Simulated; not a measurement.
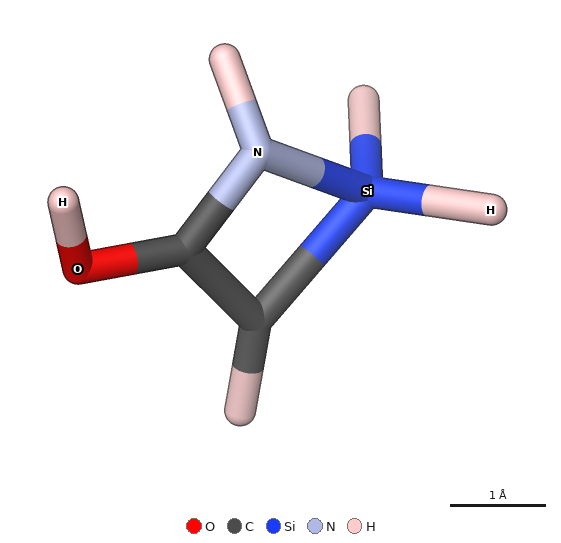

This is the input geometry for a relaxation of C2H5NOSi. A stick model, seen from a free direction.

The run prepares the start of a later molecular dynamics calculation, from a guessed geometry.

These are results of an electronic-structure code, UKS PBE/STO-3G, not measurements.

Input file:
```yaml
crystal:
  periodic: [false, false, false]
  atoms:
    - { symbol: O, position_ang: [-0.2455, 1.3605, -1.5552] }
    - { symbol: C, position_ang: [-0.1414, 0.4712, -0.7205] }
    - { symbol: C, position_ang: [0.328, -0.7799, -0.8411] }
    - { symbol: Si, position_ang: [0.2578, -0.988, 0.9508] }
    - { symbol: "N", position_ang: [-0.4708, 0.4961, 0.54] }
    - { symbol: H, position_ang: [-0.842, 2.0996, -1.1415] }
    - { symbol: H, position_ang: [0.7914, -1.3347, -1.6596] }
    - { symbol: H, position_ang: [-0.8442, -1.8816, 1.4382] }
    - { symbol: H, position_ang: [1.3897, -0.7607, 1.8308] }
    - { symbol: H, position_ang: [-0.14, 1.2662, 1.161] }
magnetization:
  spin_polarized: true
basis:
  gaussian: { orbitals: STO-3G }
hamiltonian:
  xc: pbe
relax:
  f_tol: 0.02
  max_steps: 40
```

Launched with:
```bash
dft run input.yaml --threads 1 --pin off --max-ram 2048MiB --backend cpu --events-out ev --progress --plain --runs-dir out
```

Where does the relaxation end?

Answer. The atom that moves furthest after the best rigid fit is N5 (0.25 Å). Largest moves by element: N 0.25 Å, H 0.21 Å, O 0.18 Å, C 0.12 Å, Si 0.09 Å. Near-neighbour distances that change, for instance: C2–N5 1.303 → 1.508 Å, O1–C2 1.224 → 1.410 Å, Si4–N5 1.704 → 1.865 Å, Si4–H8 1.500 → 1.460 Å. Among the angles between lasting bonds that change: C2–N5–H10 120.7° → 107.0°, C2–N5–Si4 96.2° → 84.2°, H8–Si4–H9 118.0° → 109.1°. Over 7 accepted moves (8 points after the start) the energy falls by 61.9 kcal/mol. The largest force component goes from 9.9 to 0.017 eV/Å. The line search rejected the trial step at point 3 of the run, counted from 0.

Final geometry:

```xyz
10

O    -0.2911    1.4458   -1.7105
C    -0.0970    0.4547   -0.7272
C     0.4467   -0.8035   -0.8217
Si    0.1862   -1.0217    0.9834
N    -0.6316    0.6253    0.6724
H    -0.8574    2.1411   -1.1885
H     0.7744   -1.3538   -1.7086
H    -0.7233   -2.0405    1.5002
H     1.3421   -0.9170    1.8730
H    -0.0660    1.4184    1.1303
```

After the run, drawn alike:

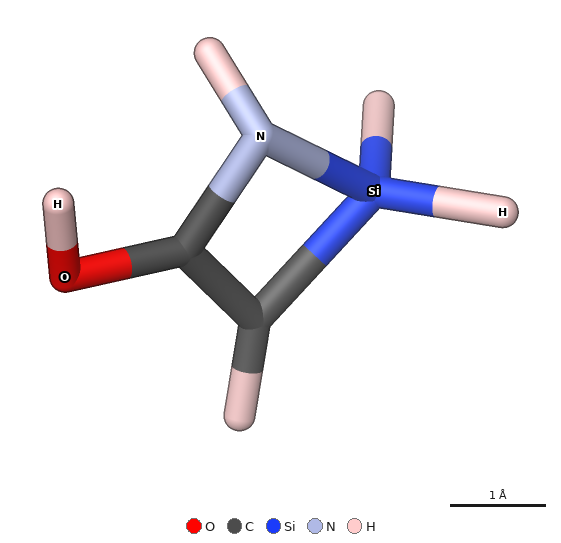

Limits of the set-up: STO-3G is a minimal basis, so the numbers are rough.

The PBE/STO-3G relaxation behind this (10 atoms in its input) took 51 s of wall time on one thread of Arm Neoverse N1, with a peak memory of 0.16 GiB. The host was shared with other jobs. The program was a development build.
